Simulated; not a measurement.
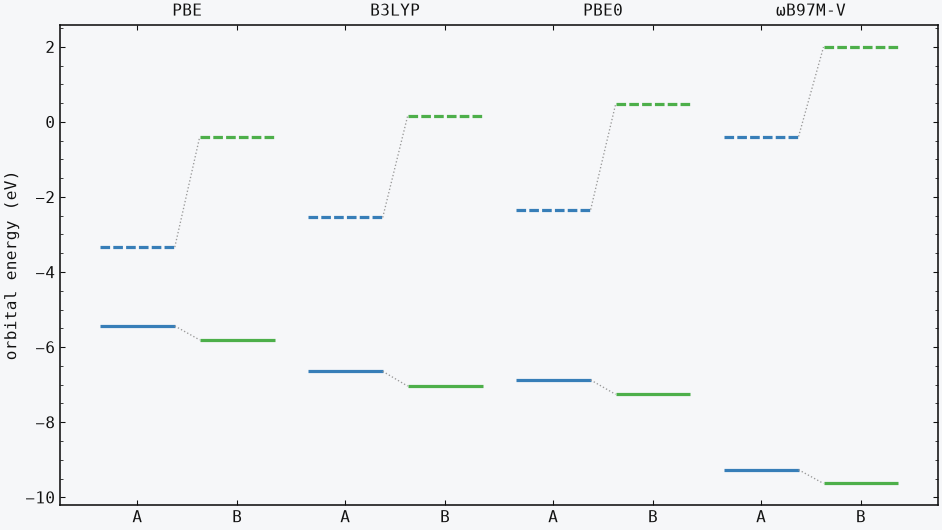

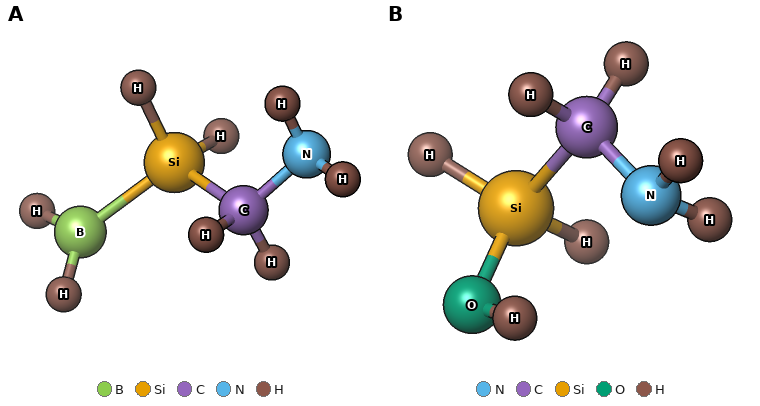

One change: A, CH₈BNSi (SMILES B[SiH2]CN), becomes B, CH₇NOSi (SMILES NC[SiH2]O). BH₂ on Si is replaced by OH. HOMO (solid) and LUMO (dashed) computed in def2-TZVPP at PBE0-D4/def2-TZVP geometries, both minima by their frequencies, gas phase. Empty levels above zero depend strongly on the basis.

### What does the change do to HOMO and LUMO?

PBE: the HOMO falls by 0.37 eV, the LUMO rises by 2.94 eV, and the separation goes from 2.10 to 5.41 eV. B3LYP: the HOMO falls by 0.39 eV, the LUMO rises by 2.71 eV, and the separation goes from 4.10 to 7.20 eV. PBE0: the HOMO falls by 0.38 eV, the LUMO rises by 2.81 eV, and the separation goes from 4.54 to 7.73 eV. ωB97M-V: the HOMO falls by 0.37 eV, the LUMO rises by 2.39 eV, and the separation goes from 8.88 to 11.63 eV.

### Do the functionals agree on the effect?

They agree on the direction for both levels; the HOMO shift lies between −0.39 and −0.37 eV and the LUMO shift between 2.39 and 2.94 eV, while the separations themselves differ by up to 6.8 eV between functionals.

Note: one conformer of each flexible molecule.
